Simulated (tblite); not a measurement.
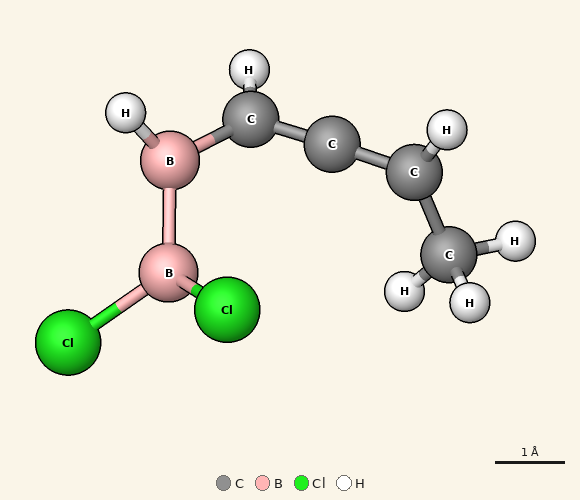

C₄H₆B₂Cl₂, before the relaxation. The picture is a ball-and-stick view, seen at a tilt.

Method: tblite, GFN2-xTB geometry optimisation, gas phase.

```xyz
14

C    -2.0606    0.8306   -0.1177
C    -1.4800   -0.1719    0.7351
C    -0.4866   -0.8790    0.2414
C     0.4934   -1.5480   -0.2855
B     1.8841   -0.9490   -0.1295
B     2.1170    0.6651   -0.4407
Cl    1.8200    1.8207    0.9869
Cl    3.4050    1.1771   -1.6916
H    -2.0526    1.7968    0.4411
H    -1.6122    1.0013   -1.0730
H    -3.1668    0.6340   -0.2987
H    -1.7462   -0.4211    1.7609
H     0.2187   -2.4797   -0.7446
H     2.6662   -1.4772    0.5938
```

**Predict the outcome.**

After 121 geometry steps the energy has fallen by 23.4 kcal/mol. The largest move after the best rigid fit is that of Cl8, 1.46 Å. By element the largest moves are Cl 1.46 Å, H 1.15 Å, B 0.55 Å, C 0.32 Å. Among the contacts that change: B6–Cl8 1.867 → 1.733 Å, B6–Cl7 1.861 → 1.733 Å, C1–C2 1.439 → 1.500 Å, C1–H11 1.138 → 1.089 Å. Bond angles that change, for instance: C1–C2–H12 128.3° → 115.8°, C1–C2–C3 117.2° → 124.8°, B5–C4–H13 128.2° → 120.6°. Among other motions, groups turn about C4–B5 by about 60°.

Final geometry:

```xyz
14

C    -2.2438    0.8062   -0.3741
C    -1.4034    0.0567    0.6176
C    -0.4495   -0.7586    0.3096
C     0.5574   -1.5397   -0.0140
B     1.9886   -1.0078   -0.1892
B     2.3462    0.6001    0.0602
Cl    2.8802    1.1993    1.5967
Cl    2.1862    1.7988   -1.1806
H    -2.1101    1.8782   -0.2333
H    -1.9631    0.5471   -1.3913
H    -3.2969    0.5716   -0.2229
H    -1.6374    0.2295    1.6607
H     0.3376   -2.5926   -0.1591
H     2.8074   -1.7891   -0.5023
```

The end point in the same view:

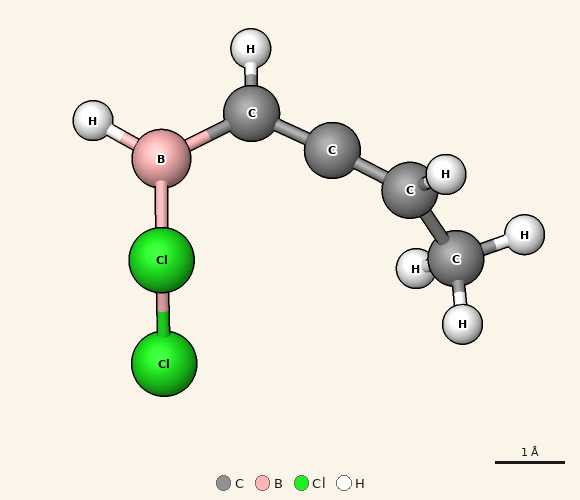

The GFN2-xTB geometry optimisation behind this (14 atoms in its input) took 1.2 s (wall time) on one thread of AMD EPYC 7R43, with a peak memory of 0.18 GiB. The host was shared with other jobs, which can slow a run.
